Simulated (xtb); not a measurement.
**CH9BOSi (SMILES [BH3-][O+](C)[SiH3]): GFN1-xTB**

Aim: the vertical singlet–triplet gap of CH9BOSi at GFN1-xTB, from 2 runs. 

The calculation is run with xtb 6.7.1.

18 further runs of the same task are left out: 18 set aside as unsound or not needed.

## Step 1: The molecule

CH9BOSi: 13 atoms, total charge 0, spin state singlet. SMILES: `[BH3-][O+](C)[SiH3]`. The shape is that of a GFN2-xTB optimisation.

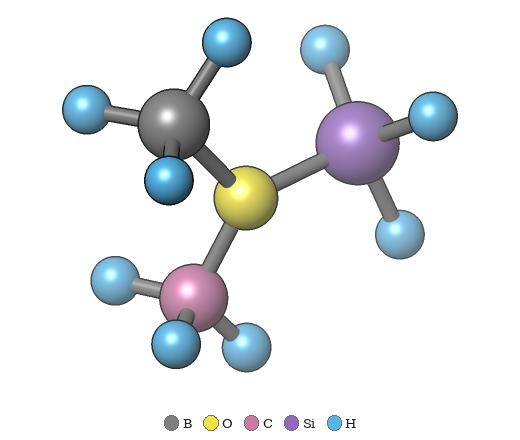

The structure, seen from a chosen angle (boron grey, oxygen yellow, carbon pink, silicon purple, hydrogen blue).

## Step 2: Energy and gradient at GFN1-xTB

input.xyz

```xyz
13
CH9BOSi
B     -0.87281000     0.48615000     1.20987000
O      0.10688000    -0.00275000    -0.00579000
C      0.90806000    -1.10064000     0.35043000
Si    -0.07734000     0.65575000    -1.51364000
H     -1.52533000    -0.46874000     1.48482000
H     -0.13608000     0.83671000     2.07354000
H     -1.50589000     1.36933000     0.72901000
H      1.59766000    -1.35236000    -0.45591000
H      0.27357000    -1.96167000     0.57176000
H      1.46978000    -0.84457000     1.25029000
H     -1.38357000     0.28281000    -2.04817000
H      0.99841000     0.01387000    -2.27820000
H      0.14667000     2.08610000    -1.36802000
```

Run with:

```
xtb input.xyz --chrg 0 --gfn 1 --json --grad > run.log
```

Standard output:

```text
* xtb version 6.7.1
[...]
          :  # basis functions                  40          :
[...]
          :  # electrons                        26          :
[...]
          :  Hamiltonian                  GFN1-xTB          :
[...]
          :  net charge                          0          :
          :  unpaired electrons                  0          :
[...]
   *** convergence criteria satisfied after 10 iterations ***
[...]
         ::                     SUMMARY                     ::
         :::::::::::::::::::::::::::::::::::::::::::::::::::::
         :: total energy             -14.941615154485 Eh    ::
         :: gradient norm              0.033526643855 Eh/a0 ::
         :: HOMO-LUMO gap              5.194904570752 eV    ::
         ::.................................................::
         :: SCC energy               -15.073547505632 Eh    ::
         :: -> electrostatic           0.029449318758 Eh    ::
         :: repulsion energy           0.136042577300 Eh    ::
         :: dispersion energy         -0.004110226153 Eh    ::
         :: halogen bond corr.         0.000000000000 Eh    ::
         :: add. restraining           0.000000000000 Eh    ::
         :: total charge              -0.000000000000 e     ::
         :::::::::::::::::::::::::::::::::::::::::::::::::::::
[...]
        13        2.0000           -0.4023589             -10.9487 (HOMO)
        14                         -0.2114496              -5.7538 (LUMO)
[...]
     #   Z sym  total        # sym  WBO       # sym  WBO       # sym  WBO
 ---------------------------------------------------------------------------
     1   5 B    3.417 --     6 H    0.961     5 H    0.961     7 H    0.901
                             2 O    0.481
     2   8 O    2.543 --     4 Si   1.132     3 C    0.888     1 B    0.481
     3   6 C    3.883 --     9 H    0.984    10 H    0.983     8 H    0.980
                             2 O    0.888
     4  14 Si   4.155 --     2 O    1.132    11 H    0.940    13 H    0.940
                            12 H    0.935
     5   1 H    0.984 --     1 B    0.961
     6   1 H    0.985 --     1 B    0.961
     7   1 H    0.990 --     1 B    0.901
     8   1 H    1.011 --     3 C    0.980
     9   1 H    1.013 --     3 C    0.984
    10   1 H    1.015 --     3 C    0.983
[...]
          | TOTAL ENERGY              -14.941615154485 Eh   |
          | GRADIENT NORM               0.033526643855 Eh/α |
          | HOMO-LUMO GAP               5.194904570752 eV   |
           -------------------------------------------------
[...]
```

Standard error:

```text
normal termination of xtb
```

Wall time 0.051 s (1 thread of Intel Xeon Platinum 8259CL at 2.50GHz (Skylake/Cascade Lake), shared host).

## Step 3: The triplet at the same level

in.coord

```
$coord angs
    -0.8728100     0.4861500     1.2098700  B
     0.1068800    -0.0027500    -0.0057900  O
     0.9080600    -1.1006400     0.3504300  C
    -0.0773400     0.6557500    -1.5136400  Si
    -1.5253300    -0.4687400     1.4848200  H
    -0.1360800     0.8367100     2.0735400  H
    -1.5058900     1.3693300     0.7290100  H
     1.5976600    -1.3523600    -0.4559100  H
     0.2735700    -1.9616700     0.5717600  H
     1.4697800    -0.8445700     1.2502900  H
    -1.3835700     0.2828100    -2.0481700  H
     0.9984100     0.0138700    -2.2782000  H
     0.1466700     2.0861000    -1.3680200  H
$end
```

Run with:

```
xtb in.coord --gfn1 -u 2 --grad > in.out
```

Standard output, cut to the lines that bear on the results:

```text
* xtb version 6.7.1
[...]
[WARNING] Please study the warnings concerning your input carefully
-1- prog_main_parseArguments: The use of '--gfn1' is discouraged, please use '--gfn 1' next time
########################################################################
[...]
          :  # basis functions                  40          :
[...]
          :  # electrons                        26          :
[...]
          :  Hamiltonian                  GFN1-xTB          :
[...]
          :  net charge                          0          :
          :  unpaired electrons                  2          :
[...]
   *** convergence criteria satisfied after 18 iterations ***
[...]
         ::                     SUMMARY                     ::
         :::::::::::::::::::::::::::::::::::::::::::::::::::::
         :: total energy             -14.698080757714 Eh    ::
         :: gradient norm              0.099592170088 Eh/a0 ::
         :: HOMO-LUMO gap              0.867585721049 eV    ::
         ::.................................................::
         :: SCC energy               -14.830013108860 Eh    ::
         :: -> electrostatic           0.018766809056 Eh    ::
         :: repulsion energy           0.136042577300 Eh    ::
         :: dispersion energy         -0.004110226153 Eh    ::
         :: halogen bond corr.         0.000000000000 Eh    ::
         :: add. restraining           0.000000000000 Eh    ::
         :: total charge               0.000000000004 e     ::
         :::::::::::::::::::::::::::::::::::::::::::::::::::::
[...]
        14        1.0000           -0.1776916              -4.8352 (HOMO)
        15                         -0.1458084              -3.9676 (LUMO)
[...]
          | TOTAL ENERGY              -14.698080757714 Eh   |
          | GRADIENT NORM               0.099592170088 Eh/α |
          | HOMO-LUMO GAP               0.867585721049 eV   |
           -------------------------------------------------
[...]
```

Standard error:

```text
normal termination of xtb
```

Run time: 0.055 s. Hardware: 1 thread of Intel Xeon Platinum 8259CL at 2.50GHz (Skylake/Cascade Lake), shared host.

## Step 4: What came out

Level: GFN1-xTB.

| quantity | value |
| --- | --- |
| singlet: total energy | -14.94162 Eh |
| singlet: dipole moment | 4.37 D |
| singlet: HOMO energy | -10.95 eV |
| singlet: LUMO energy | -5.75 eV |
| singlet: HOMO–LUMO gap | 5.19 eV |
| singlet: dispersion energy | -10.79 kJ/mol |
| singlet: largest force on an atom | 1.064 eV/Å |
| triplet: total energy | -14.69808 Eh |
| triplet: dipole moment | 4.30 D |
| triplet: HOMO energy (partly filled) | -4.84 eV |
| triplet: LUMO energy | -3.97 eV |
| triplet: dispersion energy | -10.79 kJ/mol |
| triplet: largest force on an atom | 4.113 eV/Å |
| vertical energy of the triplet above the singlet | 6.627 eV |

The method runs without spin polarisation, so open shells lack the exchange term that lowers high spin: such gaps come out too high and can have the wrong sign. The largest force (singlet) is 1.06 eV/Å: the shape isn't a stationary point for this species at this level. At this shape the triplet lies 6.63 eV (639 kJ/mol) above the singlet. Mulliken charges (singlet) run from -0.30 on O2 to +0.40 on Si4. Mulliken charges (triplet) run from -0.31 on O2 to +0.22 on B1.
